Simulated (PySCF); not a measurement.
# C₅H₃NO: NMR shifts, electronic excitations and K edges in gas and solvents

Aim: compute the NMR shifts, electronic excitations and K edges of C₅H₃NO (`N#Cc1ccoc1`), and see what a dielectric continuum does where one was used.

Programs: PySCF 2.14.0, with density-fitted response routines of our own. Each step states its level of theory. These are calculated values for one molecule, in the gas phase or a continuum, unless marked as measured. Atoms are numbered from 0 throughout.

## Step 1: The starting structure

10 atoms, charge 0, multiplicity 1; geometry from: GFN2-xTB. The atoms were then displaced at random by about 0.01 Å, so the start is not that level's minimum.

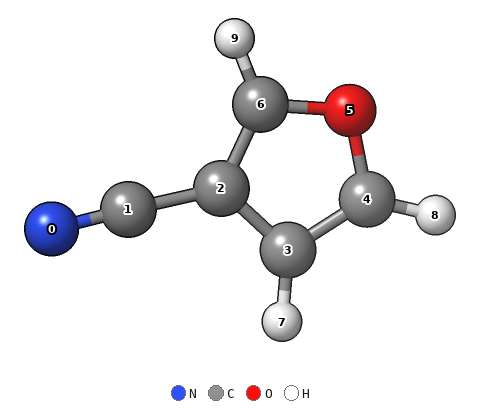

As it starts; nitrogen blue, carbon grey, oxygen red, hydrogen white, atoms numbered; sticks join atoms by distance.

## Step 2: Optimising the geometry at PBE0-D3(BJ)/def2-SVP

Job settings and geometry (Å):

```
{"job": {"xc": "PBE0", "basis": "def2-SVP", "d3": "d3bj", "grid": 1, "shake": 0.01, "kind": "geom"}, "charge": 0, "multiplicity": 1}
N      3.142510    -0.534980    -0.255190
C      1.999680    -0.279670    -0.155660
C      0.612790    -0.009410    -0.037950
C     -0.407230    -0.927210    -0.219000
C     -1.576180    -0.222780    -0.001150
O     -1.288260     1.065710     0.313630
C      0.052630     1.187150     0.293310
H     -0.338610    -1.957740    -0.483480
H     -2.609830    -0.489230     0.001300
H      0.462940     2.147240     0.523120
```

Run with:

```
OMP_NUM_THREADS=1 python probes_run.py task.json out
```

One launch serves the whole session: the jobs run in the order shown.

The log of the run:

```text
step   0  E = -321.66444125  max force = 0.054563
step   1  E = -321.66756362  max force = 0.004900
step   2  E = -321.66832680  max force = 0.007241
step   3  E = -321.66869612  max force = 0.005760
step   4  E = -321.66886263  max force = 0.003353
step   5  E = -321.66884484  max force = 0.003733
step   6  E = -321.66892295  max force = 0.000530
step   7  E = -321.66892479  max force = 0.000163
optimisation converged
```

It took 44 s on 1 thread of Intel Xeon Platinum 8259CL at 2.50GHz, shared host; peak memory 0.47 GiB.

Along the way:

```
step  energy from step 0 (eV)  largest force component (eV/Å)
   0                   0.0000                          2.8057
   1                  -0.0850                          0.2520
   2                  -0.1057                          0.3723
   3                  -0.1158                          0.2962
   4                  -0.1203                          0.1724
   5                  -0.1198                          0.1920
   6                  -0.1220                          0.0273
   7                  -0.1220                          0.0084
```

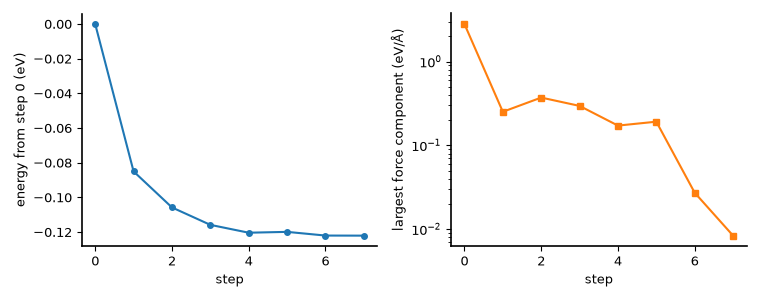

Energy and force, step by step.

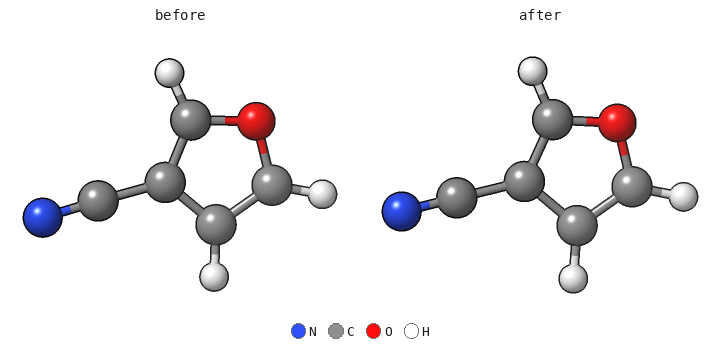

Before and after, at one scale.

Distances of close pairs at the start and the end, largest changes first:

```
 bond  before (Å)  after (Å)  change (Å)
C2–C3       1.384      1.438      +0.054
C3–C4       1.382      1.359      -0.023
C3–H7       1.066      1.087      +0.021
C4–H8       1.067      1.086      +0.019
C6–H9       1.069      1.087      +0.018
N0–C1       1.175      1.159      -0.016
O5–C6       1.347      1.336      -0.011
C2–C6       1.362      1.372      +0.010
```

The final coordinates are the input of the step that follows.

```
                         at the end point                value
  point group (found at 0.08 Å tolerance)                   Cs
rotational constants (GHz, main isotopes)  9.370, 1.943, 1.609
                        dipole moment (D)                 3.92
```

## Step 3: Nuclear shieldings: PBE0/pcSseg-1 in acetone

Job settings and geometry (Å):

```
{"job": {"kind": "nmr", "xc": "PBE0", "basis": "pcSseg-1", "solvent": "acetone", "pop": true}, "charge": 0, "multiplicity": 1}
N      3.175280    -0.401419    -0.261762
C      2.035298    -0.217337    -0.157529
C      0.637618     0.001661    -0.031710
C     -0.419988    -0.954727    -0.220507
C     -1.571111    -0.269854     0.007768
O     -1.302600     1.017755     0.319591
C      0.022524     1.183314     0.297400
H     -0.312761    -2.002161    -0.489183
H     -2.620675    -0.549867    -0.012598
H      0.407334     2.172817     0.528827
```

With the program's defaults for keys left out, this is: GIAO PBE0/pcSseg-1 NMR shielding, non-relativistic, IEF-PCM acetone.

The log of the run:

```text
coarse grid: 9440 points
cycle   1  E = -321.7707539255  dE =  1.363e+00  |g| = 4.851e-01  |ddm| = 3.249e+00
cycle   2  E = -321.6689032289  dE =  1.019e-01  |g| = 8.579e-01  |ddm| = 1.143e+00
cycle   3  E = -321.8176877842  dE = -1.488e-01  |g| = 1.258e-01  |ddm| = 7.591e-01
cycle   4  E = -321.8206271357  dE = -2.939e-03  |g| = 5.701e-02  |ddm| = 1.246e-01
cycle   5  E = -321.8213287387  dE = -7.016e-04  |g| = 8.366e-03  |ddm| = 4.460e-02
cycle   6  E = -321.8213425065  dE = -1.377e-05  |g| = 2.927e-03  |ddm| = 8.857e-03
cycle   7  E = -321.8213440569  dE = -1.550e-06  |g| = 1.188e-03  |ddm| = 2.829e-03
final grid: 94360 points
cycle   8  E = -321.8721982514  dE = -1.062e-05  |g| = 1.133e-02  |ddm| = 3.058e-02
cycle   9  E = -321.8721586430  dE =  3.961e-05  |g| = 1.869e-02  |ddm| = 1.930e-02
cycle  10  E = -321.8722216261  dE = -6.298e-05  |g| = 1.305e-03  |ddm| = 1.235e-02
cycle  11  E = -321.8722220044  dE = -3.782e-07  |g| = 2.599e-04  |ddm| = 1.160e-03
cycle  12  E = -321.8722220160  dE = -1.161e-08  |g| = 1.410e-04  |ddm| = 2.798e-04
cycle  13  E = -321.8722220199  dE = -3.963e-09  |g| = 5.446e-05  |ddm| = 1.372e-04
cycle  14  E = -321.8722220206  dE = -6.269e-10  |g| = 1.144e-05  |ddm| = 5.364e-05
converged SCF energy = -321.8722220206

GIAO shielding tensors (ppm)
atom      isotropic    diamagn.    paramagn.     s11        s22        s33       span
  0 N      -39.282     342.544    -381.826   -205.155   -148.439    235.749    440.904
  1 C       61.717     257.228    -195.512    -56.101    -49.613    290.864    346.965
  2 C       83.498     258.383    -174.885      7.532     90.272    152.689    145.157
  3 C       65.336     248.306    -182.970    -19.034     59.143    155.898    174.932
  4 C       35.194     252.491    -217.297    -41.562     41.270    105.874    147.436
  5 O       19.009     395.215    -376.206   -140.140    -61.965    259.133    399.273
  6 C       25.714     248.420    -222.706    -60.315     27.239    110.217    170.532
  7 H       24.186      30.004      -5.818     21.906     24.787     25.866      3.960
  8 H       23.509      28.274      -4.766     20.370     24.529     25.627      5.258
  9 H       23.045      28.637      -5.592     20.063     23.408     25.664      5.601
```

Run time: 16 s. Hardware: 1 thread of Intel Xeon Platinum 8259CL at 2.50GHz, shared host; peak memory 0.75 GiB.

The references, computed at this level on geometries of the same kind, shield at (ppm): 1H TMS 31.24, 13C TMS 185.4, 15N NH3 268.4, 17O H2O 342.8. Their shielding less the atom's gives the shift. The references are single molecules in the same continuum, so shifts against H2O, NH3, PH3, H3PO4 or CFCl3 are not on the usual liquid scales and can be off by tens of ppm.

```
atoms                                         environment  σ (ppm)  δ (ppm)
   C6                 aromatic CH next to the ring oxygen     25.7    159.7
   C4                 aromatic CH next to the ring oxygen     35.2    150.2
   C1                                      nitrile carbon     61.7    123.7
   C3                                         aromatic CH     65.3    120.1
   C2                         substituted aromatic carbon     83.5    101.9
   H9  hydrogen on an aromatic CH next to the ring oxygen    23.05     8.20
   H8  hydrogen on an aromatic CH next to the ring oxygen    23.51     7.73
   H7                          hydrogen on an aromatic CH    24.19     7.05
   N0                                    nitrile nitrogen    -39.3    307.7
   O5                                aromatic ring oxygen     19.0    323.8
```

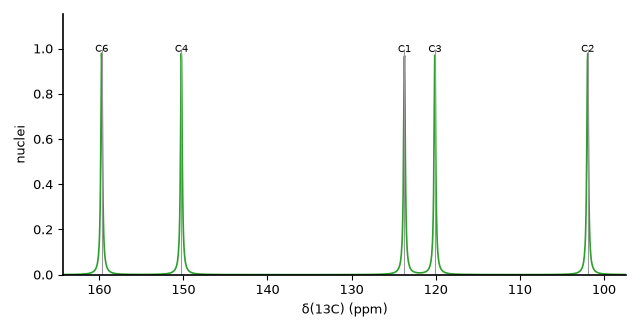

13C lines at the computed shifts, without couplings. Lines are broadened to a width of 0.23 ppm (Lorentzian).

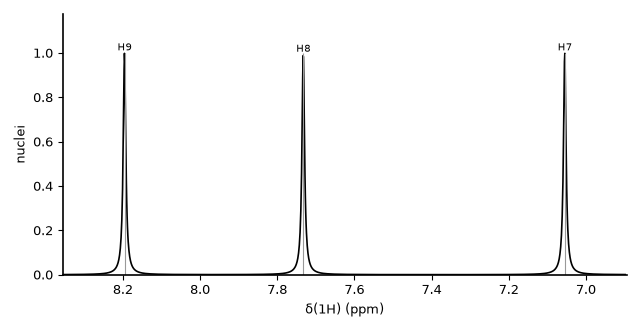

1H lines at the computed shifts, without couplings. Lines are broadened to a width of 0.01 ppm (Lorentzian).

Charges from the same density, by scheme (e):

```
atoms  Mulliken    IAO  Hirshfeld  ESP fit
   N0     -0.32  -0.31      -0.28    -0.54
   C1      0.18   0.17       0.09     0.44
   C2     -0.28  -0.12      -0.03    -0.09
   C3     -0.10  -0.20      -0.07    -0.26
   C4      0.18   0.01       0.02    -0.04
   O5     -0.35  -0.21      -0.05    -0.12
   C6      0.29   0.06       0.05    -0.01
```

IAO charges:

```
atom  value (e)
  N0      -0.31
  C1       0.17
  C2      -0.12
  C3      -0.20
  C4       0.01
  O5      -0.21
  C6       0.06
  H7       0.19
  H8       0.20
  H9       0.21
```

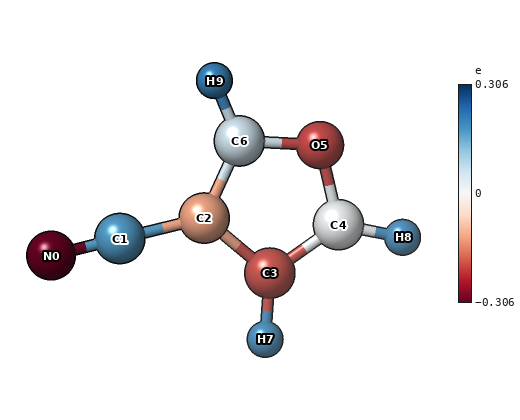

IAO charges, as colours on the atoms.

Mayer bond orders: N0–C1 3.03, C1–C2 1.02, C2–C3 1.19, C3–C4 1.63, C4–O5 1.05, O5–C6 1.11, C6–C2 1.50.

Ring of atoms C2, C3, C4, O5, C6: NICS(0) -13.0, NICS(1) -10.6, NICS(1)zz -26.4 ppm (means of both faces).

## Step 4: NMR shieldings: PBE0/pcSseg-1 in chloroform

Settings changed since step 3:

```diff
@@ -1,2 +1,2 @@
-{"job": {"kind": "nmr", "xc": "PBE0", "basis": "pcSseg-1", "solvent": "acetone", "pop": true}, "charge": 0, "multiplicity": 1}
+{"job": {"kind": "nmr", "xc": "PBE0", "basis": "pcSseg-1", "solvent": "chloroform", "pop": false}, "charge": 0, "multiplicity": 1}
 N      3.175280    -0.401419    -0.261762
```

Method: GIAO PBE0/pcSseg-1 NMR shielding, non-relativistic, IEF-PCM chloroform.

The log of the run:

```text
coarse grid: 9440 points
cycle   1  E = -321.7663744441  dE =  1.367e+00  |g| = 4.905e-01  |ddm| = 3.249e+00
cycle   2  E = -321.6534913208  dE =  1.129e-01  |g| = 8.896e-01  |ddm| = 1.195e+00
cycle   3  E = -321.8147354522  dE = -1.612e-01  |g| = 1.321e-01  |ddm| = 8.049e-01
cycle   4  E = -321.8179876547  dE = -3.252e-03  |g| = 5.919e-02  |ddm| = 1.314e-01
cycle   5  E = -321.8187444131  dE = -7.568e-04  |g| = 8.659e-03  |ddm| = 4.751e-02
cycle   6  E = -321.8187599139  dE = -1.550e-05  |g| = 2.717e-03  |ddm| = 9.448e-03
cycle   7  E = -321.8187612837  dE = -1.370e-06  |g| = 1.085e-03  |ddm| = 2.626e-03
final grid: 94360 points
cycle   8  E = -321.8696266632  dE = -1.130e-05  |g| = 1.111e-02  |ddm| = 3.028e-02
cycle   9  E = -321.8695882588  dE =  3.840e-05  |g| = 1.835e-02  |ddm| = 1.902e-02
cycle  10  E = -321.8696491231  dE = -6.086e-05  |g| = 1.441e-03  |ddm| = 1.232e-02
cycle  11  E = -321.8696495830  dE = -4.600e-07  |g| = 3.054e-04  |ddm| = 1.307e-03
cycle  12  E = -321.8696495996  dE = -1.663e-08  |g| = 1.578e-04  |ddm| = 3.245e-04
cycle  13  E = -321.8696496045  dE = -4.889e-09  |g| = 5.923e-05  |ddm| = 1.556e-04
cycle  14  E = -321.8696496053  dE = -7.602e-10  |g| = 1.265e-05  |ddm| = 5.900e-05
converged SCF energy = -321.8696496053

GIAO shielding tensors (ppm)
atom      isotropic    diamagn.    paramagn.     s11        s22        s33       span
  0 N      -44.553     342.051    -386.604   -212.392   -156.619    235.352    447.744
  1 C       62.929     257.177    -194.248    -54.427    -48.494    291.708    346.135
  2 C       82.688     258.260    -175.572      6.274     88.992    152.800    146.526
  3 C       65.271     248.513    -183.242    -19.080     59.126    155.767    174.847
  4 C       35.665     252.570    -216.905    -40.903     41.942    105.956    146.859
  5 O       19.778     395.123    -375.345   -139.235    -60.291    258.860    398.095
  6 C       26.792     248.659    -221.867    -58.796     29.019    110.153    168.949
  7 H       24.260      30.076      -5.816     22.027     24.847     25.908      3.881
  8 H       23.595      28.393      -4.798     20.494     24.626     25.665      5.171
  9 H       23.148      28.770      -5.622     20.216     23.505     25.724      5.508
```

It took 13 s on 1 thread of Intel Xeon Platinum 8259CL at 2.50GHz, shared host; peak memory 0.7 GiB.

Key values: δ C6 158.4, C4 149.5, C1 122.2, C3 119.9, H9 8.10, H8 7.65 ppm.

## Step 5: NMR shieldings: PBE0/pcSseg-1 in tetrahydrofuran

Settings changed since step 4:

```diff
@@ -1,2 +1,2 @@
-{"job": {"kind": "nmr", "xc": "PBE0", "basis": "pcSseg-1", "solvent": "chloroform", "pop": false}, "charge": 0, "multiplicity": 1}
+{"job": {"kind": "nmr", "xc": "PBE0", "basis": "pcSseg-1", "solvent": "tetrahydrofuran", "pop": false}, "charge": 0, "multiplicity": 1}
 N      3.175280    -0.401419    -0.261762
```

Level: GIAO PBE0/pcSseg-1 NMR shielding, non-relativistic, IEF-PCM tetrahydrofuran.

The log of the run:

```text
coarse grid: 9440 points
cycle   1  E = -321.7683933493  dE =  1.365e+00  |g| = 4.880e-01  |ddm| = 3.249e+00
cycle   2  E = -321.6607027628  dE =  1.077e-01  |g| = 8.749e-01  |ddm| = 1.170e+00
cycle   3  E = -321.8160791688  dE = -1.554e-01  |g| = 1.292e-01  |ddm| = 7.834e-01
cycle   4  E = -321.8191836683  dE = -3.104e-03  |g| = 5.820e-02  |ddm| = 1.282e-01
cycle   5  E = -321.8199150819  dE = -7.314e-04  |g| = 8.513e-03  |ddm| = 4.615e-02
cycle   6  E = -321.8199297426  dE = -1.466e-05  |g| = 2.804e-03  |ddm| = 9.144e-03
cycle   7  E = -321.8199311753  dE = -1.433e-06  |g| = 1.146e-03  |ddm| = 2.718e-03
final grid: 94360 points
cycle   8  E = -321.8707912810  dE = -1.085e-05  |g| = 1.126e-02  |ddm| = 3.042e-02
cycle   9  E = -321.8707518287  dE =  3.945e-05  |g| = 1.860e-02  |ddm| = 1.926e-02
cycle  10  E = -321.8708143588  dE = -6.253e-05  |g| = 1.377e-03  |ddm| = 1.241e-02
cycle  11  E = -321.8708147793  dE = -4.205e-07  |g| = 2.846e-04  |ddm| = 1.237e-03
cycle  12  E = -321.8708147935  dE = -1.419e-08  |g| = 1.507e-04  |ddm| = 3.041e-04
cycle  13  E = -321.8708147979  dE = -4.490e-09  |g| = 5.699e-05  |ddm| = 1.475e-04
cycle  14  E = -321.8708147986  dE = -6.960e-10  |g| = 1.207e-05  |ddm| = 5.650e-05
converged SCF energy = -321.8708147986

GIAO shielding tensors (ppm)
atom      isotropic    diamagn.    paramagn.     s11        s22        s33       span
  0 N      -42.153     342.275    -384.427   -209.107   -152.889    235.538    444.645
  1 C       62.381     257.201    -194.821    -55.188    -49.002    291.332    346.519
  2 C       83.057     258.316    -175.259      6.843     89.577    152.752    145.909
  3 C       65.299     248.419    -183.120    -19.060     59.130    155.828    174.888
  4 C       35.450     252.534    -217.084    -41.202     41.633    105.919    147.121
  5 O       19.432     395.165    -375.733   -139.640    -61.048    258.985    398.625
  6 C       26.308     248.551    -222.243    -59.476     28.216    110.184    169.660
  7 H       24.227      30.043      -5.816     21.972     24.820     25.889      3.917
  8 H       23.556      28.339      -4.783     20.437     24.582     25.648      5.211
  9 H       23.102      28.710      -5.608     20.147     23.461     25.697      5.550
```

Wall time 13 s (1 thread of Intel Xeon Platinum 8259CL at 2.50GHz, shared host); peak memory 0.7 GiB.

This run: δ C6 159.0, C4 149.8, C1 122.9, C3 120.0, H9 8.14, H8 7.69 ppm.

## Step 6: NMR shieldings: WP04/pcSseg-1 in chloroform

Settings changed since step 5:

```diff
@@ -1,2 +1,2 @@
-{"job": {"kind": "nmr", "xc": "PBE0", "basis": "pcSseg-1", "solvent": "tetrahydrofuran", "pop": false}, "charge": 0, "multiplicity": 1}
+{"job": {"kind": "nmr", "xc": "WP04", "basis": "pcSseg-1", "solvent": "chloroform", "pop": false}, "charge": 0, "multiplicity": 1}
 N      3.175280    -0.401419    -0.261762
```

Method: GIAO WP04/pcSseg-1 NMR shielding, non-relativistic, IEF-PCM chloroform.

The log of the run:

```text
coarse grid: 9440 points
cycle   1  E = -329.2232943216  dE =  1.259e+00  |g| = 8.162e-01  |ddm| = 3.310e+00
cycle   2  E = -328.8382348476  dE =  3.851e-01  |g| = 1.572e+00  |ddm| = 1.946e+00
cycle   3  E = -329.3268091504  dE = -4.886e-01  |g| = 3.237e-01  |ddm| = 1.469e+00
cycle   4  E = -329.3497873165  dE = -2.298e-02  |g| = 1.111e-01  |ddm| = 2.975e-01
cycle   5  E = -329.3522495942  dE = -2.462e-03  |g| = 2.920e-02  |ddm| = 8.796e-02
cycle   6  E = -329.3523988215  dE = -1.492e-04  |g| = 1.106e-02  |ddm| = 2.608e-02
cycle   7  E = -329.3524219733  dE = -2.315e-05  |g| = 3.963e-03  |ddm| = 1.008e-02
cycle   8  E = -329.3524254773  dE = -3.504e-06  |g| = 8.191e-04  |ddm| = 3.428e-03
final grid: 94360 points
cycle   9  E = -329.4285253622  dE = -3.558e-05  |g| = 7.758e-03  |ddm| = 3.763e-02
cycle  10  E = -329.4285060206  dE =  1.934e-05  |g| = 1.287e-02  |ddm| = 1.344e-02
cycle  11  E = -329.4285368330  dE = -3.081e-05  |g| = 2.314e-03  |ddm| = 8.823e-03
cycle  12  E = -329.4285378611  dE = -1.028e-06  |g| = 6.318e-04  |ddm| = 1.922e-03
cycle  13  E = -329.4285379353  dE = -7.420e-08  |g| = 2.657e-04  |ddm| = 5.643e-04
cycle  14  E = -329.4285379488  dE = -1.348e-08  |g| = 9.387e-05  |ddm| = 2.572e-04
cycle  15  E = -329.4285379508  dE = -2.041e-09  |g| = 2.753e-05  |ddm| = 9.778e-05
cycle  16  E = -329.4285379510  dE = -1.837e-10  |g| = 6.281e-06  |ddm| = 2.427e-05
converged SCF energy = -329.4285379510

GIAO shielding tensors (ppm)
atom      isotropic    diamagn.    paramagn.     s11        s22        s33       span
  0 N      -48.653     341.953    -390.606   -216.340   -162.611    232.991    449.331
  1 C       54.663     260.174    -205.511    -63.930    -59.779    287.698    351.627
  2 C       69.002     257.059    -188.057     -6.057     73.504    139.559    145.616
  3 C       51.646     249.295    -197.649    -32.404     43.717    143.625    176.029
  4 C       22.729     252.864    -230.135    -54.274     28.707     93.754    148.028
  5 O       17.218     396.896    -379.677   -129.935    -62.631    244.220    374.155
  6 C       13.573     249.841    -236.268    -72.700     15.211     98.207    170.907
  7 H       24.768      30.773      -6.005     22.670     25.111     26.523      3.853
  8 H       24.087      28.807      -4.720     21.190     25.370     25.703      4.513
  9 H       23.653      29.419      -5.766     20.886     23.920     26.152      5.266
```

Wall time 14 s (1 thread of Intel Xeon Platinum 8259CL at 2.50GHz, shared host); peak memory 0.7 GiB.

Key values: δ C6 159.5, C4 150.4, C3 121.5, C1 118.5, H9 7.90, H8 7.46 ppm.

## Step 7: Shielding tensors: wB97X-D/pcSseg-1 in chloroform

Settings changed since step 6:

```diff
@@ -1,2 +1,2 @@
-{"job": {"kind": "nmr", "xc": "WP04", "basis": "pcSseg-1", "solvent": "chloroform", "pop": false}, "charge": 0, "multiplicity": 1}
+{"job": {"kind": "nmr", "xc": "wB97X-D", "basis": "pcSseg-1", "solvent": "chloroform", "pop": false}, "charge": 0, "multiplicity": 1}
 N      3.175280    -0.401419    -0.261762
```

Level: GIAO wB97X-D/pcSseg-1 NMR shielding, non-relativistic, IEF-PCM chloroform.

The log of the run:

```text
coarse grid: 9440 points
cycle   1  E = -321.9822369649  dE =  1.589e+00  |g| = 6.051e-01  |ddm| = 3.202e+00
cycle   2  E = -321.9293490004  dE =  5.289e-02  |g| = 8.387e-01  |ddm| = 1.173e+00
cycle   3  E = -322.0665596019  dE = -1.372e-01  |g| = 7.591e-02  |ddm| = 6.539e-01
cycle   4  E = -322.0675241443  dE = -9.645e-04  |g| = 4.703e-02  |ddm| = 9.212e-02
cycle   5  E = -322.0680268219  dE = -5.027e-04  |g| = 7.883e-03  |ddm| = 4.392e-02
cycle   6  E = -322.0680399791  dE = -1.316e-05  |g| = 3.745e-03  |ddm| = 1.060e-02
cycle   7  E = -322.0680430899  dE = -3.111e-06  |g| = 8.705e-04  |ddm| = 3.968e-03
final grid: 94360 points
cycle   8  E = -322.1217216724  dE = -1.233e-04  |g| = 4.947e-03  |ddm| = 3.911e-02
cycle   9  E = -322.1217197040  dE =  1.968e-06  |g| = 6.065e-03  |ddm| = 8.078e-03
cycle  10  E = -322.1217269923  dE = -7.288e-06  |g| = 9.203e-04  |ddm| = 4.338e-03
cycle  11  E = -322.1217271563  dE = -1.641e-07  |g| = 4.248e-04  |ddm| = 1.159e-03
cycle  12  E = -322.1217272001  dE = -4.372e-08  |g| = 8.238e-05  |ddm| = 3.700e-04
cycle  13  E = -322.1217272021  dE = -1.985e-09  |g| = 4.176e-05  |ddm| = 1.164e-04
cycle  14  E = -322.1217272026  dE = -5.308e-10  |g| = 1.377e-05  |ddm| = 5.140e-05
converged SCF energy = -322.1217272026

GIAO shielding tensors (ppm)
atom      isotropic    diamagn.    paramagn.     s11        s22        s33       span
  0 N      -42.654     342.426    -385.080   -212.202   -155.154    239.395    451.596
  1 C       62.557     257.528    -194.971    -56.215    -50.610    294.496    350.711
  2 C       81.843     259.257    -177.414      1.769     90.508    153.252    151.482
  3 C       64.447     249.191    -184.744    -22.003     59.334    156.010    178.013
  4 C       34.469     252.757    -218.288    -44.482     41.940    105.948    150.430
  5 O       24.711     395.979    -371.268   -130.595    -57.489    262.217    392.811
  6 C       25.086     249.021    -223.935    -63.256     28.620    109.895    173.151
  7 H       24.363      30.062      -5.698     22.145     24.955     25.990      3.845
  8 H       23.701      28.510      -4.809     20.590     24.744     25.769      5.179
  9 H       23.249      28.881      -5.632     20.286     23.574     25.887      5.601
```

It took 17 s on 1 thread of Intel Xeon Platinum 8259CL at 2.50GHz, shared host; peak memory 0.73 GiB.

This run: δ C6 160.2, C4 150.8, C1 122.7, C3 120.8, H9 8.11, H8 7.66 ppm.

(Continued in part 2 of 2.)
